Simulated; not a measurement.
# Molecular dynamics of C$_{2}$H$_{7}$NSi$_{2}$ (part 1 of 3)

System: C$_{2}$H$_{7}$NSi$_{2}$, SMILES NC1=C[SiH]1[SiH3].
Method: RHF/STO-3G.

It belongs to a series of runs on one base structure; here: dynamics from the start. Figures and captions count atoms from 1; the log counts them from 0 in places.

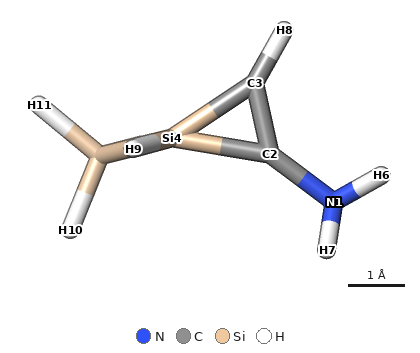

The structure as given in the input (stick view, seen at a tilt; atoms are numbered from 1 in the order of the input). Bond lengths as drawn: C–C 1.31 Å, C–H 1.08 Å, C–N 1.42 Å, C–Si 1.78 Å, H–N 1.03 Å, H–Si 1.42 to 1.43 Å and Si–Si 2.25 Å.

### Results in brief

```json
{"quantity": "outcome", "value": "finished"}
{"quantity": "mean temperature over the second half", "value": "300 K"}
{"quantity": "trajectory", "value": "266 steps, 266 fs"}
{"quantity": "ensemble", "value": "nvt_nose_hoover"}
{"quantity": "temperature in the input", "value": "500.0 K"}
{"quantity": "time step", "value": "1.0 fs"}
{"quantity": "potential energy (last step)", "value": "−19149.4196 eV"}
{"quantity": "mean-field energy (last step)", "value": "−19149.4196 eV"}
{"quantity": "largest force (length of the vector) (last step)", "value": "2.583 eV/Å"}
{"quantity": "hardware", "value": "1 thread of Intel Xeon @ 2.50GHz (Skylake/Cascade Lake), 189 GiB of memory available, shared host"}
{"quantity": "wall time", "value": "11 min"}
{"quantity": "peak memory", "value": "0.098 GiB"}
```

### Remarks

So short a trajectory is not equilibrated. The mean temperature stays far from the 500 K of the thermostat over the second half: the run isn't equilibrated.

### The input
```yaml
crystal:
  periodic: [false, false, false]
  atoms:
    - { symbol: "N", position_ang: [-1.752648, 1.338735, 1.079777] }
    - { symbol: C, position_ang: [-0.926274, 0.216158, 0.784186] }
    - { symbol: C, position_ang: [-1.05081, -1.056582, 0.506184] }
    - { symbol: Si, position_ang: [0.634867, -0.524662, 0.343947] }
    - { symbol: Si, position_ang: [1.668177, -0.17357, -1.618487] }
    - { symbol: H, position_ang: [-2.635744, 1.04198, 1.520029] }
    - { symbol: H, position_ang: [-1.284061, 1.984737, 1.72999] }
    - { symbol: H, position_ang: [-1.832544, -1.792772, 0.447938] }
    - { symbol: H, position_ang: [1.532817, -0.800917, 1.418294] }
    - { symbol: H, position_ang: [2.567846, 0.925796, -1.525433] }
    - { symbol: H, position_ang: [2.423505, -1.318749, -1.999337] }
    - { symbol: H, position_ang: [0.731969, 0.104546, -2.653088] }
basis:
  gaussian: { orbitals: STO-3G }
hamiltonian:
  xc: hf
md:
  timestep: 1.0
  n_steps: 266
  ensemble: nvt_nose_hoover
  temperature: 500.0
  initial_velocities: maxwell_boltzmann
  seed: 47509
  nose_hoover: { tau: 300.0, chain_length: 5 }
scf:
  lower_state_search: "off"
```

Launched with:
```bash
dft run input.yaml --threads 1 --pin off --max-ram 2048MiB --backend cpu --events-out ev --progress --plain --runs-dir out
```

### Log
```
Engine: dft, x86_64-unknown-linux-gnu
Functional definition: HF
  exchange = exact_x
  correlation = 0
these checks for a lower state are left out or cut short: stability, starts, cluster_reference, orbital_swaps, neighbouring_geometries, increment
551 factors; integrals over basis functions are off by at most 1.2e-5 eV
mean field evaluation 1: about -19148.4329 eV, gradient 1.7e1 eV
mean field evaluation 2: about -19148.5311 eV, gradient 1.7e1 eV
mean field evaluation 4: about -19149.6804 eV, gradient 2.0e0 eV
mean field evaluation 8: about -19149.6961 eV, gradient 1.4e-2 eV
mean field -19149.69614927 eV, -703.7383533556 hartree, gradient 9.2e-7 eV, S^2 0.000000; 0 other end points of the search recorded, 0 dependent functions left out
the calculation of the forces begins
reference -19149.69614927 eV, -703.7383533556 hartree; 27, 27 occupied and 13, 13 virtual orbitals, 551 factors
md step     0: t =     0.00 fs  T =   500.0 K  F+E_penalty+E_count = -19149.69614927 eV  E_kin = 0.646300 eV  conserved = -19149.04984928 eV  (26 SCF iters)
these checks for a lower state are left out or cut short: stability, starts, cluster_reference, orbital_swaps, neighbouring_geometries, increment
551 factors; integrals over basis functions are off by at most 1.3e-5 eV
mean field evaluation 16: about -19149.6426 eV, gradient 9.5e-5 eV
mean field -19149.64261208 eV, -703.7363858998 hartree, gradient 2.4e-6 eV, S^2 0.000000; 0 other end points of the search recorded, 0 dependent functions left out
the calculation of the forces begins
reference -19149.64261208 eV, -703.7363858998 hartree; 27, 27 occupied and 13, 13 virtual orbitals, 551 factors
md step     1: t =     1.00 fs  T =   462.3 K  F+E_penalty+E_count = -19149.64261208 eV  E_kin = 0.597564 eV  conserved = -19149.04504793 eV  (20 SCF iters)
[... from here on the SCF iterations and repeated set-up lines of each step are left out, up to the last step ...]
md step     2: t =     2.00 fs  T =   400.3 K  F+E_penalty+E_count = -19149.55520069 eV  E_kin = 0.517460 eV  conserved = -19149.03774180 eV  (20 SCF iters)
md step     3: t =     3.00 fs  T =   380.4 K  F+E_penalty+E_count = -19149.53329987 eV  E_kin = 0.491748 eV  conserved = -19149.04155609 eV  (20 SCF iters)
md step     4: t =     4.00 fs  T =   372.7 K  F+E_penalty+E_count = -19149.52853274 eV  E_kin = 0.481704 eV  conserved = -19149.04683905 eV  (21 SCF iters)
md step     5: t =     5.00 fs  T =   324.7 K  F+E_penalty+E_count = -19149.46408498 eV  E_kin = 0.419673 eV  conserved = -19149.04442964 eV  (21 SCF iters)
md step     6: t =     6.00 fs  T =   255.4 K  F+E_penalty+E_count = -19149.36963161 eV  E_kin = 0.330171 eV  conserved = -19149.03948733 eV  (21 SCF iters)
md step     7: t =     7.00 fs  T =   214.9 K  F+E_penalty+E_count = -19149.31653938 eV  E_kin = 0.277816 eV  conserved = -19149.03876174 eV  (20 SCF iters)
md step     8: t =     8.00 fs  T =   211.8 K  F+E_penalty+E_count = -19149.31625205 eV  E_kin = 0.273750 eV  conserved = -19149.04255306 eV  (20 SCF iters)
md step     9: t =     9.00 fs  T =   208.9 K  F+E_penalty+E_count = -19149.31495943 eV  E_kin = 0.270039 eV  conserved = -19149.04498815 eV  (21 SCF iters)
md step    10: t =    10.00 fs  T =   187.1 K  F+E_penalty+E_count = -19149.28274282 eV  E_kin = 0.241820 eV  conserved = -19149.04100935 eV  (21 SCF iters)
md step    11: t =    11.00 fs  T =   184.4 K  F+E_penalty+E_count = -19149.27681419 eV  E_kin = 0.238400 eV  conserved = -19149.03852233 eV  (21 SCF iters)
md step    12: t =    12.00 fs  T =   219.1 K  F+E_penalty+E_count = -19149.32756886 eV  E_kin = 0.283189 eV  conserved = -19149.04451438 eV  (21 SCF iters)
md step    13: t =    13.00 fs  T =   239.3 K  F+E_penalty+E_count = -19149.35538642 eV  E_kin = 0.309281 eV  conserved = -19149.04627431 eV  (21 SCF iters)
md step    14: t =    14.00 fs  T =   225.2 K  F+E_penalty+E_count = -19149.33195538 eV  E_kin = 0.291069 eV  conserved = -19149.04109276 eV  (21 SCF iters)
md step    15: t =    15.00 fs  T =   223.6 K  F+E_penalty+E_count = -19149.32719049 eV  E_kin = 0.289078 eV  conserved = -19149.03835901 eV  (21 SCF iters)
md step    16: t =    16.00 fs  T =   263.4 K  F+E_penalty+E_count = -19149.38165995 eV  E_kin = 0.340437 eV  conserved = -19149.04151706 eV  (21 SCF iters)
md step    17: t =    17.00 fs  T =   312.1 K  F+E_penalty+E_count = -19149.44943366 eV  E_kin = 0.403394 eV  conserved = -19149.04639384 eV  (21 SCF iters)
md step    18: t =    18.00 fs  T =   319.8 K  F+E_penalty+E_count = -19149.45948702 eV  E_kin = 0.413394 eV  conserved = -19149.04651608 eV  (21 SCF iters)
md step    19: t =    19.00 fs  T =   291.1 K  F+E_penalty+E_count = -19149.41558062 eV  E_kin = 0.376293 eV  conserved = -19149.03978115 eV  (21 SCF iters)
md step    20: t =    20.00 fs  T =   290.4 K  F+E_penalty+E_count = -19149.41277714 eV  E_kin = 0.375313 eV  conserved = -19149.03802802 eV  (21 SCF iters)
md step    21: t =    21.00 fs  T =   332.5 K  F+E_penalty+E_count = -19149.47404697 eV  E_kin = 0.429734 eV  conserved = -19149.04495563 eV  (21 SCF iters)
md step    22: t =    22.00 fs  T =   355.8 K  F+E_penalty+E_count = -19149.50593088 eV  E_kin = 0.459894 eV  conserved = -19149.04677064 eV  (21 SCF iters)
md step    23: t =    23.00 fs  T =   336.3 K  F+E_penalty+E_count = -19149.47667219 eV  E_kin = 0.434671 eV  conserved = -19149.04282923 eV  (21 SCF iters)
md step    24: t =    24.00 fs  T =   310.3 K  F+E_penalty+E_count = -19149.44031440 eV  E_kin = 0.401143 eV  conserved = -19149.04009052 eV  (21 SCF iters)
md step    25: t =    25.00 fs  T =   308.0 K  F+E_penalty+E_count = -19149.43830151 eV  E_kin = 0.398084 eV  conserved = -19149.04122702 eV  (21 SCF iters)
md step    26: t =    26.00 fs  T =   316.4 K  F+E_penalty+E_count = -19149.45291296 eV  E_kin = 0.409019 eV  conserved = -19149.04499816 eV  (21 SCF iters)
md step    27: t =    27.00 fs  T =   299.9 K  F+E_penalty+E_count = -19149.43173625 eV  E_kin = 0.387689 eV  conserved = -19149.04524807 eV  (21 SCF iters)
md step    28: t =    28.00 fs  T =   262.0 K  F+E_penalty+E_count = -19149.37738799 eV  E_kin = 0.338618 eV  conserved = -19149.04006247 eV  (21 SCF iters)
md step    29: t =    29.00 fs  T =   246.5 K  F+E_penalty+E_count = -19149.35843485 eV  E_kin = 0.318577 eV  conserved = -19149.04123653 eV  (21 SCF iters)
md step    30: t =    30.00 fs  T =   244.2 K  F+E_penalty+E_count = -19149.36004102 eV  E_kin = 0.315689 eV  conserved = -19149.04581758 eV  (21 SCF iters)
md step    31: t =    31.00 fs  T =   215.4 K  F+E_penalty+E_count = -19149.32032837 eV  E_kin = 0.278458 eV  conserved = -19149.04342063 eV  (21 SCF iters)
md step    32: t =    32.00 fs  T =   177.6 K  F+E_penalty+E_count = -19149.26728180 eV  E_kin = 0.229537 eV  conserved = -19149.03937083 eV  (21 SCF iters)
md step    33: t =    33.00 fs  T =   170.9 K  F+E_penalty+E_count = -19149.25861658 eV  E_kin = 0.220842 eV  conserved = -19149.03947117 eV  (21 SCF iters)
md step    34: t =    34.00 fs  T =   194.7 K  F+E_penalty+E_count = -19149.29322845 eV  E_kin = 0.251623 eV  conserved = -19149.04337928 eV  (21 SCF iters)
md step    35: t =    35.00 fs  T =   207.9 K  F+E_penalty+E_count = -19149.31329106 eV  E_kin = 0.268694 eV  conserved = -19149.04645978 eV  (21 SCF iters)
md step    36: t =    36.00 fs  T =   183.8 K  F+E_penalty+E_count = -19149.27840731 eV  E_kin = 0.237565 eV  conserved = -19149.04279466 eV  (21 SCF iters)
md step    37: t =    37.00 fs  T =   163.0 K  F+E_penalty+E_count = -19149.24561785 eV  E_kin = 0.210698 eV  conserved = -19149.03695465 eV  (21 SCF iters)
md step    38: t =    38.00 fs  T =   196.8 K  F+E_penalty+E_count = -19149.29326514 eV  E_kin = 0.254447 eV  conserved = -19149.04094226 eV  (21 SCF iters)
md step    39: t =    39.00 fs  T =   250.7 K  F+E_penalty+E_count = -19149.36838692 eV  E_kin = 0.324054 eV  conserved = -19149.04657170 eV  (21 SCF iters)
md step    40: t =    40.00 fs  T =   267.8 K  F+E_penalty+E_count = -19149.38865971 eV  E_kin = 0.346124 eV  conserved = -19149.04491144 eV  (20 SCF iters)
md step    41: t =    41.00 fs  T =   257.6 K  F+E_penalty+E_count = -19149.37128119 eV  E_kin = 0.332944 eV  conserved = -19149.04085499 eV  (20 SCF iters)
md step    42: t =    42.00 fs  T =   261.5 K  F+E_penalty+E_count = -19149.37508265 eV  E_kin = 0.338039 eV  conserved = -19149.03970549 eV  (21 SCF iters)
md step    43: t =    43.00 fs  T =   292.0 K  F+E_penalty+E_count = -19149.41731577 eV  E_kin = 0.377491 eV  conserved = -19149.04264489 eV  (21 SCF iters)
md step    44: t =    44.00 fs  T =   318.5 K  F+E_penalty+E_count = -19149.45478886 eV  E_kin = 0.411734 eV  conserved = -19149.04605249 eV  (20 SCF iters)
md step    45: t =    45.00 fs  T =   311.9 K  F+E_penalty+E_count = -19149.44338596 eV  E_kin = 0.403141 eV  conserved = -19149.04342946 eV  (21 SCF iters)
md step    46: t =    46.00 fs  T =   298.5 K  F+E_penalty+E_count = -19149.42223263 eV  E_kin = 0.385864 eV  conserved = -19149.03973667 eV  (21 SCF iters)
md step    47: t =    47.00 fs  T =   308.2 K  F+E_penalty+E_count = -19149.43850901 eV  E_kin = 0.398337 eV  conserved = -19149.04372756 eV  (20 SCF iters)
md step    48: t =    48.00 fs  T =   308.9 K  F+E_penalty+E_count = -19149.44104320 eV  E_kin = 0.399243 eV  conserved = -19149.04554832 eV  (20 SCF iters)
md step    49: t =    49.00 fs  T =   279.9 K  F+E_penalty+E_count = -19149.40012181 eV  E_kin = 0.361798 eV  conserved = -19149.04226051 eV  (21 SCF iters)
md step    50: t =    50.00 fs  T =   249.8 K  F+E_penalty+E_count = -19149.35885262 eV  E_kin = 0.322920 eV  conserved = -19149.04004171 eV  (20 SCF iters)
md step    51: t =    51.00 fs  T =   243.3 K  F+E_penalty+E_count = -19149.35134532 eV  E_kin = 0.314434 eV  conserved = -19149.04118438 eV  (20 SCF iters)
md step    52: t =    52.00 fs  T =   247.9 K  F+E_penalty+E_count = -19149.36070276 eV  E_kin = 0.320453 eV  conserved = -19149.04469001 eV  (20 SCF iters)
md step    53: t =    53.00 fs  T =   228.6 K  F+E_penalty+E_count = -19149.33668965 eV  E_kin = 0.295487 eV  conserved = -19149.04580859 eV  (20 SCF iters)
md step    54: t =    54.00 fs  T =   182.0 K  F+E_penalty+E_count = -19149.27066874 eV  E_kin = 0.235244 eV  conserved = -19149.04017665 eV  (20 SCF iters)
md step    55: t =    55.00 fs  T =   163.0 K  F+E_penalty+E_count = -19149.24344114 eV  E_kin = 0.210690 eV  conserved = -19149.03762961 eV  (21 SCF iters)
md step    56: t =    56.00 fs  T =   192.4 K  F+E_penalty+E_count = -19149.28776003 eV  E_kin = 0.248702 eV  conserved = -19149.04406980 eV  (21 SCF iters)
md step    57: t =    57.00 fs  T =   212.1 K  F+E_penalty+E_count = -19149.31581911 eV  E_kin = 0.274160 eV  conserved = -19149.04682552 eV  (21 SCF iters)
md step    58: t =    58.00 fs  T =   189.0 K  F+E_penalty+E_count = -19149.28213665 eV  E_kin = 0.244244 eV  conserved = -19149.04321703 eV  (21 SCF iters)
md step    59: t =    59.00 fs  T =   156.9 K  F+E_penalty+E_count = -19149.23635154 eV  E_kin = 0.202782 eV  conserved = -19149.03903287 eV  (21 SCF iters)
md step    60: t =    60.00 fs  T =   160.0 K  F+E_penalty+E_count = -19149.24036174 eV  E_kin = 0.206760 eV  conserved = -19149.03919565 eV  (20 SCF iters)
md step    61: t =    61.00 fs  T =   195.5 K  F+E_penalty+E_count = -19149.29085137 eV  E_kin = 0.252685 eV  conserved = -19149.04390973 eV  (20 SCF iters)
md step    62: t =    62.00 fs  T =   218.3 K  F+E_penalty+E_count = -19149.32184313 eV  E_kin = 0.282131 eV  conserved = -19149.04563405 eV  (20 SCF iters)
md step    63: t =    63.00 fs  T =   216.4 K  F+E_penalty+E_count = -19149.31393370 eV  E_kin = 0.279668 eV  conserved = -19149.04037877 eV  (20 SCF iters)
md step    64: t =    64.00 fs  T =   234.0 K  F+E_penalty+E_count = -19149.33625476 eV  E_kin = 0.302448 eV  conserved = -19149.04012184 eV  (20 SCF iters)
md step    65: t =    65.00 fs  T =   273.8 K  F+E_penalty+E_count = -19149.39255588 eV  E_kin = 0.353916 eV  conserved = -19149.04518577 eV  (20 SCF iters)
md step    66: t =    66.00 fs  T =   290.7 K  F+E_penalty+E_count = -19149.41391800 eV  E_kin = 0.375804 eV  conserved = -19149.04492174 eV  (20 SCF iters)
md step    67: t =    67.00 fs  T =   282.2 K  F+E_penalty+E_count = -19149.39893257 eV  E_kin = 0.364807 eV  conserved = -19149.04120177 eV  (20 SCF iters)
md step    68: t =    68.00 fs  T =   284.7 K  F+E_penalty+E_count = -19149.40038234 eV  E_kin = 0.367968 eV  conserved = -19149.03975964 eV  (20 SCF iters)
md step    69: t =    69.00 fs  T =   312.6 K  F+E_penalty+E_count = -19149.43918899 eV  E_kin = 0.404004 eV  conserved = -19149.04281787 eV  (20 SCF iters)
md step    70: t =    70.00 fs  T =   332.8 K  F+E_penalty+E_count = -19149.46918684 eV  E_kin = 0.430129 eV  conserved = -19149.04700568 eV  (21 SCF iters)
md step    71: t =    71.00 fs  T =   306.6 K  F+E_penalty+E_count = -19149.43275579 eV  E_kin = 0.396308 eV  conserved = -19149.04471075 eV  (20 SCF iters)
md step    72: t =    72.00 fs  T =   262.1 K  F+E_penalty+E_count = -19149.36794528 eV  E_kin = 0.338756 eV  conserved = -19149.03773615 eV  (20 SCF iters)
md step    73: t =    73.00 fs  T =   260.8 K  F+E_penalty+E_count = -19149.36877441 eV  E_kin = 0.337163 eV  conserved = -19149.04042212 eV  (20 SCF iters)
md step    74: t =    74.00 fs  T =   280.7 K  F+E_penalty+E_count = -19149.40078683 eV  E_kin = 0.362853 eV  conserved = -19149.04702336 eV  (20 SCF iters)
md step    75: t =    75.00 fs  T =   260.0 K  F+E_penalty+E_count = -19149.37187411 eV  E_kin = 0.336035 eV  conserved = -19149.04520967 eV  (20 SCF iters)
md step    76: t =    76.00 fs  T =   211.3 K  F+E_penalty+E_count = -19149.30292442 eV  E_kin = 0.273172 eV  conserved = -19149.03937103 eV  (20 SCF iters)
md step    77: t =    77.00 fs  T =   193.9 K  F+E_penalty+E_count = -19149.27852472 eV  E_kin = 0.250626 eV  conserved = -19149.03773388 eV  (20 SCF iters)
md step    78: t =    78.00 fs  T =   225.0 K  F+E_penalty+E_count = -19149.32309055 eV  E_kin = 0.290775 eV  conserved = -19149.04237986 eV  (21 SCF iters)
md step    79: t =    79.00 fs  T =   256.7 K  F+E_penalty+E_count = -19149.36871459 eV  E_kin = 0.331869 eV  conserved = -19149.04717561 eV  (21 SCF iters)
md step    80: t =    80.00 fs  T =   246.4 K  F+E_penalty+E_count = -19149.35130510 eV  E_kin = 0.318468 eV  conserved = -19149.04345014 eV  (21 SCF iters)
md step    81: t =    81.00 fs  T =   230.7 K  F+E_penalty+E_count = -19149.32543719 eV  E_kin = 0.298168 eV  conserved = -19149.03815286 eV  (21 SCF iters)
md step    82: t =    82.00 fs  T =   254.2 K  F+E_penalty+E_count = -19149.36047644 eV  E_kin = 0.328597 eV  conserved = -19149.04304309 eV  (21 SCF iters)
md step    83: t =    83.00 fs  T =   277.0 K  F+E_penalty+E_count = -19149.39312057 eV  E_kin = 0.358091 eV  conserved = -19149.04650282 eV  (21 SCF iters)
md step    84: t =    84.00 fs  T =   262.8 K  F+E_penalty+E_count = -19149.37063394 eV  E_kin = 0.339653 eV  conserved = -19149.04277393 eV  (21 SCF iters)
md step    85: t =    85.00 fs  T =   243.0 K  F+E_penalty+E_count = -19149.34123361 eV  E_kin = 0.314059 eV  conserved = -19149.03927027 eV  (21 SCF iters)
md step    86: t =    86.00 fs  T =   253.6 K  F+E_penalty+E_count = -19149.35611174 eV  E_kin = 0.327834 eV  conserved = -19149.04067407 eV  (21 SCF iters)
md step    87: t =    87.00 fs  T =   279.8 K  F+E_penalty+E_count = -19149.39421358 eV  E_kin = 0.361611 eV  conserved = -19149.04532581 eV  (21 SCF iters)
md step    88: t =    88.00 fs  T =   274.9 K  F+E_penalty+E_count = -19149.38873334 eV  E_kin = 0.355398 eV  conserved = -19149.04640258 eV  (21 SCF iters)
md step    89: t =    89.00 fs  T =   235.5 K  F+E_penalty+E_count = -19149.33089596 eV  E_kin = 0.304403 eV  conserved = -19149.03988098 eV  (21 SCF iters)
md step    90: t =    90.00 fs  T =   223.8 K  F+E_penalty+E_count = -19149.31313937 eV  E_kin = 0.289239 eV  conserved = -19149.03758039 eV  (21 SCF iters)
md step    91: t =    91.00 fs  T =   257.8 K  F+E_penalty+E_count = -19149.36434323 eV  E_kin = 0.333239 eV  conserved = -19149.04509463 eV  (21 SCF iters)
md step    92: t =    92.00 fs  T =   271.5 K  F+E_penalty+E_count = -19149.38355759 eV  E_kin = 0.350964 eV  conserved = -19149.04692882 eV  (21 SCF iters)
md step    93: t =    93.00 fs  T =   242.2 K  F+E_penalty+E_count = -19149.33960784 eV  E_kin = 0.313022 eV  conserved = -19149.04125869 eV  (21 SCF iters)
md step    94: t =    94.00 fs  T =   223.1 K  F+E_penalty+E_count = -19149.31086172 eV  E_kin = 0.288325 eV  conserved = -19149.03751981 eV  (21 SCF iters)
md step    95: t =    95.00 fs  T =   253.3 K  F+E_penalty+E_count = -19149.35240013 eV  E_kin = 0.327433 eV  conserved = -19149.04027205 eV  (20 SCF iters)
md step    96: t =    96.00 fs  T =   304.3 K  F+E_penalty+E_count = -19149.42359522 eV  E_kin = 0.393297 eV  conserved = -19149.04598379 eV  (20 SCF iters)
md step    97: t =    97.00 fs  T =   319.3 K  F+E_penalty+E_count = -19149.44305697 eV  E_kin = 0.412766 eV  conserved = -19149.04640598 eV  (21 SCF iters)
md step    98: t =    98.00 fs  T =   298.3 K  F+E_penalty+E_count = -19149.40929431 eV  E_kin = 0.385596 eV  conserved = -19149.04024247 eV  (21 SCF iters)
md step    99: t =    99.00 fs  T =   296.1 K  F+E_penalty+E_count = -19149.40615047 eV  E_kin = 0.382753 eV  conserved = -19149.04035815 eV  (20 SCF iters)
md step   100: t =   100.00 fs  T =   313.2 K  F+E_penalty+E_count = -19149.43325138 eV  E_kin = 0.404865 eV  conserved = -19149.04577823 eV  (21 SCF iters)
md step   101: t =   101.00 fs  T =   302.3 K  F+E_penalty+E_count = -19149.41748722 eV  E_kin = 0.390796 eV  conserved = -19149.04452245 eV  (21 SCF iters)
md step   102: t =   102.00 fs  T =   269.2 K  F+E_penalty+E_count = -19149.37001545 eV  E_kin = 0.347943 eV  conserved = -19149.04031498 eV  (21 SCF iters)
md step   103: t =   103.00 fs  T =   254.2 K  F+E_penalty+E_count = -19149.34960709 eV  E_kin = 0.328528 eV  conserved = -19149.03970301 eV  (21 SCF iters)
md step   104: t =   104.00 fs  T =   265.3 K  F+E_penalty+E_count = -19149.36655414 eV  E_kin = 0.342934 eV  conserved = -19149.04262563 eV  (21 SCF iters)
md step   105: t =   105.00 fs  T =   272.4 K  F+E_penalty+E_count = -19149.37797640 eV  E_kin = 0.352057 eV  conserved = -19149.04532338 eV  (21 SCF iters)
```
